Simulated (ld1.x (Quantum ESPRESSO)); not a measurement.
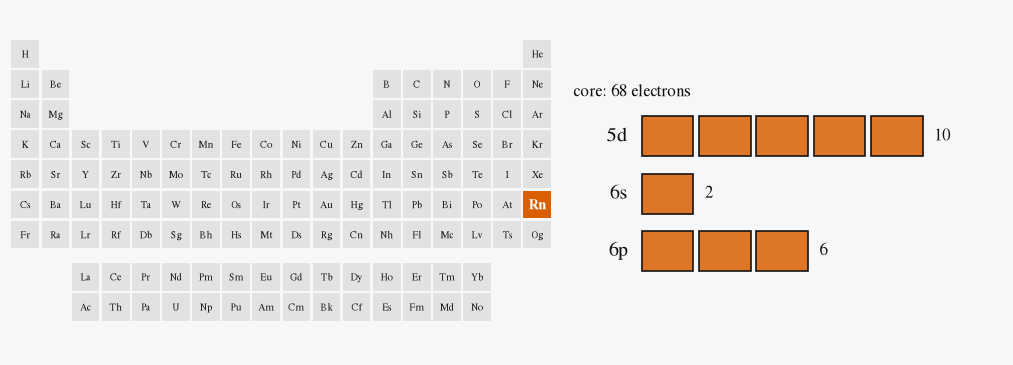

**Figure 1.** Left, the place of radon in the periodic table; right, the valence shells of the reference configuration: a box for each of the 2l + 1 orbitals, shaded by the share of the shell that is filled, with the electron count at the right.

**Pseudopotential generation, with input and output: Rn**

- system: radon (Rn, Z = 86), core [Xe] 4f14, reference valence 5d10 6s2 6p6, valence charge 18.
- method: ultrasoft potential, BLYP, scalar-relativistic, made with ld1.x (Quantum ESPRESSO) 7.5

### Input file
```
 &input
   title='Rn', zed=86., rel=1, dft='BLYP', iswitch=3,
   config='[Xe] 4f14 5d10 6s2 6p6',
   nld=3, rlderiv=2.55, eminld=-5.0, emaxld=5.0, deld=0.02
 /
 &inputp
   pseudotype=3, tm=.true., lloc=-1, rcloc=1.45,
   nlcc=.true., rcore=1.55,
   file_pseudopw='Rn.UPF', file_wfcaegen='ae.wfc', file_wfcncgen='nc.wfc', file_beta='beta', file_chi='chi', file_wfcusgen='us.wfc'
 /
6
6S  1  0   2.00   0.00  1.60  1.70  0.0
6S  1  0   0.00  -1.00  1.60  1.70  0.0
6P  2  1   6.00   0.00  1.75  2.35  0.0
6P  2  1   0.00   2.80  1.75  2.35  0.0
5D  3  2  10.00   0.00  1.75  1.90  0.0
5D  3  2   0.00  -3.00  1.75  1.90  0.0
 &test
   configts(1)='5d10 6s2 6p6'
 /
```

### Input of the test run
```
 &input
   title='Rn', zed=86., rel=1, dft='BLYP', iswitch=2,
   config='[Xe] 4f14 5d10 6s2 6p6'
 /
 &test
   file_pseudo='Rn.UPF', nconf=8,
   configts(1)='5d10 6s2 6p6',
   configts(2)='5d10 6s2 6p5',
   configts(3)='5d10 6s2 6p4',
   configts(4)='5d10 6s2 6p3',
   configts(5)='5d9 6s2 6p6',
   configts(6)='5d10 6s2 6p5.5',
   configts(7)='5d10 6s1 6p6',
   configts(8)='5d10 6s2 6p2'
 /
```

Launched with:
```bash
ld1.x < Rn.in > Rn.out
```

### Output
```
     Program LD1 v.7.5
     --------------------------- All-electron run ----------------------------

     Rn
     scalar relativistic calculation

     atomic number is 86.00
     dft =BLYP   lsd =0 sic =0 latt =0  beta=0.20 tr2=1.0E-14
     Exchange-correlation= BLYP
                           (   1   3   1   3   0   0   0)
     mesh =1285 r(mesh) =  99.05277 a.u. xmin = -7.00 dx = 0.01250
     1 Ry =  13.60569312 eV, c = 137.03599908

     n l     nl                  e(Ry)          e(Ha)          e(eV)
     1 0     1S 1( 2.00)     -7251.4815     -3625.7407    -98661.4316
     2 0     2S 1( 2.00)     -1320.4486      -660.2243    -17965.6190
     2 1     2P 1( 6.00)     -1119.1834      -559.5917    -15227.2652
     3 0     3S 1( 2.00)      -323.8120      -161.9060     -4405.6864
     3 1     3P 1( 6.00)      -266.9328      -133.4664     -3631.8052
     4 0     4S 1( 2.00)       -77.1656       -38.5828     -1049.8920
     4 1     4P 1( 6.00)       -58.5525       -29.2762      -796.6471
     3 2     3D 1(10.00)      -212.5684      -106.2842     -2892.1401
     5 0     5S 1( 2.00)       -14.8081        -7.4040      -201.4742
     5 1     5P 1( 6.00)        -9.3742        -4.6871      -127.5421
     4 2     4D 1(10.00)       -38.1475       -19.0738      -519.0236
     4 3     4F 1(14.00)       -15.9061        -7.9530      -216.4133
     5 2     5D 1(10.00)        -3.3840        -1.6920       -46.0414
     6 0     6S 1( 2.00)        -1.5988        -0.7994       -21.7527
     6 1     6P 1( 6.00)        -0.5543        -0.2771        -7.5415

     final scf error:  7.0E-15 reached in  30 iterations

     Etot =  -47115.483701 Ry,  -23557.741851 Ha, -641038.812581 eV

     Ekin =   54077.612390 Ry,   27038.806195 Ha,  735763.399008 eV
     Encl = -118254.949764 Ry,  -59127.474882 Ha,-1608940.556767 eV
     Eh   =   17903.204721 Ry,    8951.602360 Ha,  243585.509350 eV
     Exc  =    -841.351048 Ry,    -420.675524 Ha,  -11447.164172 eV

     normalization and overlap integrals

     s(1S/1S) =  1.000000  <r> =   0.0150  <r2> =    0.0003  r(max) =   0.0092
     s(2S/2S) =  1.000000  <r> =   0.0632  <r2> =    0.0047  r(max) =   0.0534
     s(2P/2P) =  1.000000  <r> =   0.0580  <r2> =    0.0041  r(max) =   0.0449
     s(3S/3S) =  1.000000  <r> =   0.1631  <r2> =    0.0304  r(max) =   0.1508
     s(3P/3P) =  1.000000  <r> =   0.1660  <r2> =    0.0320  r(max) =   0.1527
     s(4S/4S) =  1.000000  <r> =   0.3566  <r2> =    0.1434  r(max) =   0.3356
     s(4P/4P) =  1.000000  <r> =   0.3817  <r2> =    0.1654  r(max) =   0.3572
     s(3D/3D) =  1.000000  <r> =   0.1506  <r2> =    0.0265  r(max) =   0.1235
     s(5S/5S) =  1.000000  <r> =   0.7684  <r2> =    0.6605  r(max) =   0.7194
     s(5P/5P) =  1.000000  <r> =   0.8706  <r2> =    0.8522  r(max) =   0.8051
     s(4D/4D) =  1.000000  <r> =   0.3988  <r2> =    0.1832  r(max) =   0.3617
     s(4F/4F) =  1.000000  <r> =   0.4072  <r2> =    0.1963  r(max) =   0.3192
     s(5D/5D) =  1.000000  <r> =   1.0772  <r2> =    1.3290  r(max) =   0.9353
     s(6S/6S) =  1.000000  <r> =   1.8605  <r2> =    3.8983  r(max) =   1.6416
     s(6P/6P) =  1.000000  <r> =   2.4897  <r2> =    7.1302  r(max) =   2.0558

     ------------------------ End of All-electron run ------------------------

     --------------------- Generating US pseudopotential ---------------------

      Generating local potential from pseudized AE potential:
      Matching radius rcloc =   1.4500

      Local pseudo, rcloc= 1.449 Estimated cut-off energy=    12.02 Ry

      Computing core charge for nlcc:

       r > 1.56 : true rho core
       r < 1.56 : rho core = a sin(br)/r    a=   1.49  b=   1.81

      Integrated core pseudo-charge :   1.49

      Wfc   6S  rcut= 1.601  Using Troullier-Martins method
      Wfc-us  6S rcutus= 1.683  Estimated cut-off energy=    15.88 Ry

      Wfc   6S  rcut= 1.601  Using Troullier-Martins method
      Wfc-us  6S rcutus= 1.683  Estimated cut-off energy=    16.69 Ry

      Wfc   6P  rcut= 1.769  Using Troullier-Martins method
      Wfc-us  6P rcutus= 2.329  Estimated cut-off energy=    14.20 Ry

      Wfc   6P  rcut= 1.769  Using Troullier-Martins method
      Wfc-us  6P rcutus= 2.329  Estimated cut-off energy=    24.85 Ry

      Wfc   5D  rcut= 1.769  Using Troullier-Martins method
      Wfc-us  5D rcutus= 1.907  Estimated cut-off energy=    34.04 Ry

      Wfc   5D  rcut= 1.769  Using Troullier-Martins method
      Wfc-us  5D rcutus= 1.907  Estimated cut-off energy=    43.22 Ry

     ------------------- End of pseudopotential generation -------------------

     --------------------------- All-electron run ----------------------------

     Rn
     scalar relativistic calculation

     atomic number is 86.00
     dft =BLYP   lsd =0 sic =0 latt =0  beta=0.20 tr2=1.0E-14
     Exchange-correlation= BLYP
                           (   1   3   1   3   0   0   0)
     mesh =1285 r(mesh) =  99.05277 a.u. xmin = -7.00 dx = 0.01250
     1 Ry =  13.60569312 eV, c = 137.03599908

     n l     nl                  e(Ry)          e(Ha)          e(eV)
     1 0     1S 1( 2.00)     -7251.4815     -3625.7407    -98661.4316
     2 0     2S 1( 2.00)     -1320.4486      -660.2243    -17965.6190
     2 1     2P 1( 6.00)     -1119.1834      -559.5917    -15227.2652
     3 0     3S 1( 2.00)      -323.8120      -161.9060     -4405.6864
     3 1     3P 1( 6.00)      -266.9328      -133.4664     -3631.8052
     4 0     4S 1( 2.00)       -77.1656       -38.5828     -1049.8920
     4 1     4P 1( 6.00)       -58.5525       -29.2762      -796.6471
     3 2     3D 1(10.00)      -212.5684      -106.2842     -2892.1401
     5 0     5S 1( 2.00)       -14.8081        -7.4040      -201.4742
     5 1     5P 1( 6.00)        -9.3742        -4.6871      -127.5421
     4 2     4D 1(10.00)       -38.1475       -19.0738      -519.0236
     4 3     4F 1(14.00)       -15.9061        -7.9530      -216.4133
     5 2     5D 1(10.00)        -3.3840        -1.6920       -46.0414
     6 0     6S 1( 2.00)        -1.5988        -0.7994       -21.7527
     6 1     6P 1( 6.00)        -0.5543        -0.2771        -7.5415

     final scf error:  7.0E-15 reached in  30 iterations

     Etot =  -47115.483701 Ry,  -23557.741851 Ha, -641038.812581 eV

     Ekin =   54077.612390 Ry,   27038.806195 Ha,  735763.399008 eV
     Encl = -118254.949764 Ry,  -59127.474882 Ha,-1608940.556767 eV
     Eh   =   17903.204721 Ry,    8951.602360 Ha,  243585.509350 eV
     Exc  =    -841.351048 Ry,    -420.675524 Ha,  -11447.164172 eV

     normalization and overlap integrals

     s(1S/1S) =  1.000000  <r> =   0.0150  <r2> =    0.0003  r(max) =   0.0092
     s(2S/2S) =  1.000000  <r> =   0.0632  <r2> =    0.0047  r(max) =   0.0534
     s(2P/2P) =  1.000000  <r> =   0.0580  <r2> =    0.0041  r(max) =   0.0449
     s(3S/3S) =  1.000000  <r> =   0.1631  <r2> =    0.0304  r(max) =   0.1508
     s(3P/3P) =  1.000000  <r> =   0.1660  <r2> =    0.0320  r(max) =   0.1527
     s(4S/4S) =  1.000000  <r> =   0.3566  <r2> =    0.1434  r(max) =   0.3356
     s(4P/4P) =  1.000000  <r> =   0.3817  <r2> =    0.1654  r(max) =   0.3572
     s(3D/3D) =  1.000000  <r> =   0.1506  <r2> =    0.0265  r(max) =   0.1235
     s(5S/5S) =  1.000000  <r> =   0.7684  <r2> =    0.6605  r(max) =   0.7194
     s(5P/5P) =  1.000000  <r> =   0.8706  <r2> =    0.8522  r(max) =   0.8051
     s(4D/4D) =  1.000000  <r> =   0.3988  <r2> =    0.1832  r(max) =   0.3617
     s(4F/4F) =  1.000000  <r> =   0.4072  <r2> =    0.1963  r(max) =   0.3192
     s(5D/5D) =  1.000000  <r> =   1.0772  <r2> =    1.3290  r(max) =   0.9353
     s(6S/6S) =  1.000000  <r> =   1.8605  <r2> =    3.8983  r(max) =   1.6416
     s(6P/6P) =  1.000000  <r> =   2.4897  <r2> =    7.1302  r(max) =   2.0558

     ------------------------ End of All-electron run ------------------------

     Computing logarithmic derivative in   2.55850
     Message from routine run_pseudo:
     Warning: convergence not achieved
     Computing logarithmic derivative in   2.55850
     Computing the partial wave expansion
     R is outside the sphere for l=    0 j= 0.00
     R is outside the sphere for l=    0 j= 0.00
     R is outside the sphere for l=    1 j= 0.00
     R is outside the sphere for l=    1 j= 0.00
     R is outside the sphere for l=    2 j= 0.00
     R is outside the sphere for l=    2 j= 0.00

     ---------------------- Testing the pseudopotential ----------------------

     Rn
     scalar relativistic calculation

     atomic number is 86.00   valence charge is 18.00
     dft =BLYP   lsd =0 sic =0 latt =0  beta=0.20 tr2=1.0E-14
     mesh =1285 r(mesh) =  99.05277 xmin = -7.00 dx = 0.01250

     n l     nl             e AE (Ry)        e PS (Ry)    De AE-PS (Ry)
     3 2     5D   1(10.00)       -3.38398       -3.38398        0.00000
     1 0     6S   1( 2.00)       -1.59880       -1.59881        0.00001
     2 1     6P   1( 6.00)       -0.55429       -0.55429        0.00000

     eps = 1.0E-11  iter =201

     Etot =  -47115.483701 Ry,  -23557.741851 Ha, -641038.812581 eV
     Etotps =  -220.105135 Ry,    -110.052568 Ha,   -2994.682926 eV

     Ekin =      41.684534 Ry,      20.842267 Ha,     567.146983 eV
     Encl =    -487.272265 Ry,    -243.636133 Ha,   -6629.676909 eV
     Ehrt =     183.920685 Ry,      91.960342 Ha,    2502.368394 eV
     Ecxc =     -23.670006 Ry,     -11.835003 Ha,    -322.046844 eV
     (Ecc =      -1.164462 Ry,      -0.582231 Ha,     -15.843318 eV)
     Epseu=      65.231918 Ry,      32.615959 Ha,     887.525452 eV

     ---------------------- End of pseudopotential test ----------------------
```

### Output of the test run (extracts)
```
     ---------------------- Testing the pseudopotential ----------------------

     Rn
     scalar relativistic calculation

     atomic number is 86.00   valence charge is 18.00
     dft =BLYP   lsd =0 sic =0 latt =0  beta=0.20 tr2=1.0E-14
     mesh =1285 r(mesh) =  99.05277 xmin = -7.00 dx = 0.01250

     n l     nl             e AE (Ry)        e PS (Ry)    De AE-PS (Ry)
     3 2     5D   1(10.00)       -3.38398       -3.38398        0.00000
     1 0     6S   1( 2.00)       -1.59880       -1.59881        0.00001
     2 1     6P   1( 6.00)       -0.55429       -0.55429        0.00000

     eps = 4.7E-11  iter =201

     Etot =  -47115.483701 Ry,  -23557.741851 Ha, -641038.812580 eV
     Etotps =  -220.105134 Ry,    -110.052567 Ha,   -2994.682913 eV

     Ekin =      41.684534 Ry,      20.842267 Ha,     567.146974 eV
     Encl =    -487.272261 Ry,    -243.636131 Ha,   -6629.676857 eV
     Ehrt =     183.920684 Ry,      91.960342 Ha,    2502.368383 eV
     Ecxc =     -23.670006 Ry,     -11.835003 Ha,    -322.046844 eV
     (Ecc =      -1.164462 Ry,      -0.582231 Ha,     -15.843318 eV)
     Epseu=      65.231916 Ry,      32.615958 Ha,     887.525430 eV

     ---------------------- End of pseudopotential test ----------------------

     ---------------------- Testing the pseudopotential ----------------------

     Rn
     scalar relativistic calculation

     atomic number is 86.00   valence charge is 18.00
     dft =BLYP   lsd =0 sic =0 latt =0  beta=0.20 tr2=1.0E-14
     mesh =1285 r(mesh) =  99.05277 xmin = -7.00 dx = 0.01250

     n l     nl             e AE (Ry)        e PS (Ry)    De AE-PS (Ry)
     3 2     5D   1(10.00)       -4.07068       -3.88057       -0.19011  !
     1 0     6S   1( 2.00)       -2.25174       -2.11267       -0.13906  !
     2 1     6P   1( 5.00)       -1.15915       -1.28083        0.12168  !

     eps = 4.2E-16  iter = 22

     Etot =  -47114.633018 Ry,  -23557.316509 Ha, -641027.238451 eV
     Etotps =   -50.599618 Ry,     -25.299809 Ha,    -688.442871 eV
     dEtot_ae =       0.850683 Ry
     dEtot_ps =     169.505517 Ry,   Delta E=    -168.654834 Ry

     Ekin =     -49.435155 Ry,     -24.717578 Ha,    -672.599553 eV
     Encl =       0.000000 Ry,       0.000000 Ha,       0.000000 eV
     Ehrt =       0.000000 Ry,       0.000000 Ha,       0.000000 eV
     Ecxc =      -1.164462 Ry,      -0.582231 Ha,     -15.843318 eV
     (Ecc =      -1.164462 Ry,      -0.582231 Ha,     -15.843318 eV)

     ---------------------- End of pseudopotential test ----------------------

     ---------------------- Testing the pseudopotential ----------------------

     Rn
     scalar relativistic calculation

     atomic number is 86.00   valence charge is 18.00
     dft =BLYP   lsd =0 sic =0 latt =0  beta=0.20 tr2=1.0E-14
     mesh =1285 r(mesh) =  99.05277 xmin = -7.00 dx = 0.01250

     n l     nl             e AE (Ry)        e PS (Ry)    De AE-PS (Ry)
     3 2     5D   1(10.00)       -4.83606       -4.83385       -0.00221
     1 0     6S   1( 2.00)       -2.96844       -2.96812       -0.00033
     2 1     6P   1( 4.00)       -1.82281       -1.82292        0.00011

     eps = 1.1E-11  iter =201

     Etot =  -47113.147136 Ry,  -23556.573568 Ha, -641007.021993 eV
     Etotps =  -217.766052 Ry,    -108.883026 Ha,   -2962.858070 eV
     dEtot_ae =       2.336565 Ry
     dEtot_ps =       2.339083 Ry,   Delta E=      -0.002518 Ry

     Ekin =      40.670870 Ry,      20.335435 Ha,     553.355373 eV
     Encl =    -460.852240 Ry,    -230.426120 Ha,   -6270.214158 eV
     Ehrt =     160.012029 Ry,      80.006014 Ha,    2177.074560 eV
     Ecxc =     -22.458731 Ry,     -11.229365 Ha,    -305.566601 eV
     (Ecc =      -1.164462 Ry,      -0.582231 Ha,     -15.843318 eV)
     Epseu=      64.862021 Ry,      32.431011 Ha,     882.492757 eV

     ---------------------- End of pseudopotential test ----------------------

     ---------------------- Testing the pseudopotential ----------------------

     Rn
     scalar relativistic calculation

     atomic number is 86.00   valence charge is 18.00
     dft =BLYP   lsd =0 sic =0 latt =0  beta=0.20 tr2=1.0E-14
     mesh =1285 r(mesh) =  99.05277 xmin = -7.00 dx = 0.01250

     n l     nl             e AE (Ry)        e PS (Ry)    De AE-PS (Ry)
     3 2     5D   1(10.00)       -5.66573       -5.66356       -0.00217
     1 0     6S   1( 2.00)       -3.73543       -3.73547        0.00003
     2 1     6P   1( 3.00)       -2.53352       -2.53343       -0.00009

     eps = 3.5E-11  iter =201

     Etot =  -47110.973690 Ry,  -23555.486845 Ha, -640977.450751 eV
     Etotps =  -215.591456 Ry,    -107.795728 Ha,   -2933.271197 eV
     dEtot_ae =       4.510011 Ry
     dEtot_ps =       4.513678 Ry,   Delta E=      -0.003667 Ry

     Ekin =      39.680760 Ry,      19.840380 Ha,     539.884246 eV
     Encl =    -445.783981 Ry,    -222.891990 Ha,   -6065.200039 eV
     Ehrt =     147.482060 Ry,      73.741030 Ha,    2006.595645 eV
     Ecxc =     -21.733826 Ry,     -10.866913 Ha,    -295.703770 eV
     (Ecc =      -1.164462 Ry,      -0.582231 Ha,     -15.843318 eV)
     Epseu=      64.763530 Ry,      32.381765 Ha,     881.152721 eV

     ---------------------- End of pseudopotential test ----------------------
```

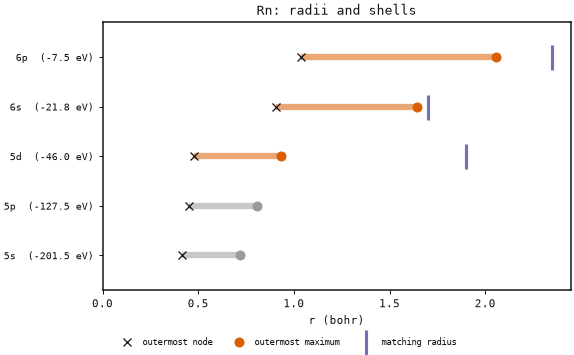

**Figure 2.** Outer shells of the all-electron reference atom: each bar runs from the outermost node (or the nucleus) to the outermost maximum of u(r); the tick is the radius chosen for the pseudo-wave. Shells without a tick have no pseudo-wave of their own. Levels, nodes and maxima are from ld1.x, scalar-relativistic.

- Radii against the shells: 5d: 1.90 bohr, outside the maximum; 6s: 1.70 bohr, outside the maximum; 6p: 2.35 bohr, outside the maximum.

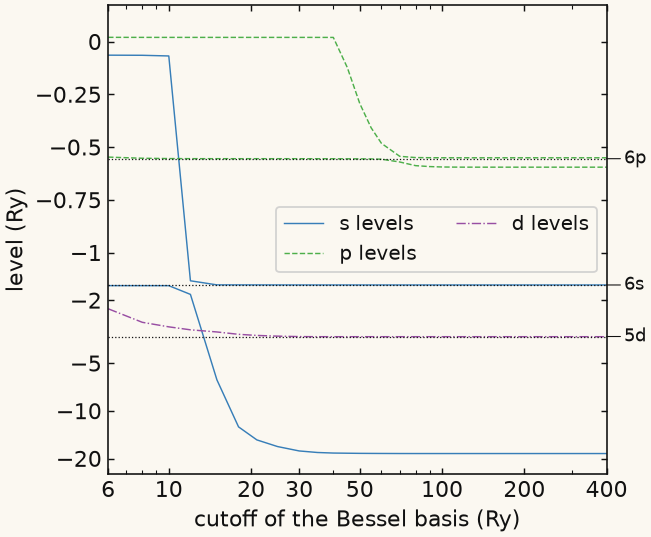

**Figure 3.** The pseudo-atom Hamiltonian at the reference potential is diagonalised in spherical Bessel functions (20 bohr box) up to the cutoff. Curves: the lowest levels of each channel that holds a bound state. Dotted lines: the all-electron valence levels.

- Ghost states: below the valence levels: s at -252.8 eV, p at -8.1 eV. A ghost is a state of the pseudo-atom that lies below a valence level of its channel, or is bound in a channel without one, and matches no all-electron valence level; bound levels above the valence ones can be real empty states. Not every valence level is met: 5d ends 0.009 Ry too low at the highest cutoff, where a miss can come from the basis as well as from the potential. In Ry: s -18.58, p -0.59.
- Onset of the ghost: the lowest s curve lies clearly below the lowest valence level of its channel from about 12 Ry on and ends at -18.58 Ry.
- All-electron valence levels: 6s: -1.60 Ry; 6p: -0.55 Ry; 5d: -3.4 Ry.

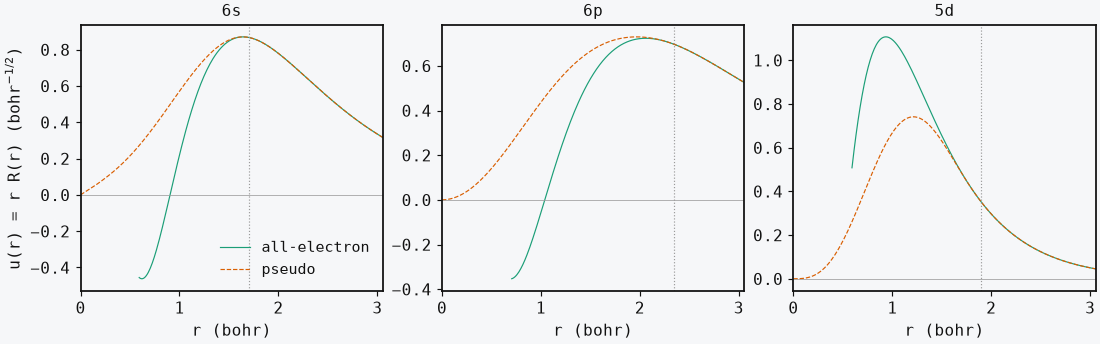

**Figure 4.** All-electron valence functions (solid) with their pseudo partners (dashed). Dotted lines mark the matching radii. The innermost oscillations of some all-electron curves aren't drawn. Pseudo-waves: 6s has no node; 6p has no node; 5d has no node.

### Summary

- outcome: generated, with a ghost state; the Bessel test doesn't meet the 5d level
- ghost test: ghost states below the valence levels: s at -252.8 eV, p at -8.1 eV (spherical-Bessel basis up to 400 Ry, 20 bohr box)
- configuration tests: test run stopped at test 4 of 7 (negative rho), 1 before it not solved
- lowest eigenvalue of the overlap operator S in a Bessel basis (separate test): 0.15 (s channel)
- largest excitation error among the tests solved: -50 meV (all-electron minus pseudo) for 5d10 6s2 6p3
- clearest signs, in the scattering phases, of states that the all-electron atom lacks: d near −3.2 Ry
- range over which the phases arctan(r u′/u) at the test radius agree within 0.05 rad (a looser test near the poles than one of phase shifts): s: up to about 3.1 Ry; d: not judged, since its reference level lies on a steep step; p: not judged, the stored energies step over a narrow level
- hardware: 1 CPU thread, shared host
- wall time: 2.5 s

### Notes

The potential has a bound ghost state, so it can't be used as it stands. In the spherical-Bessel test 5d stands at −3.393 Ry at the top cutoff of 400 Ry against −3.384 Ry all-electron. No cutoff can be given. Warnings of the program, in the generation or the tests: convergence not achieved.
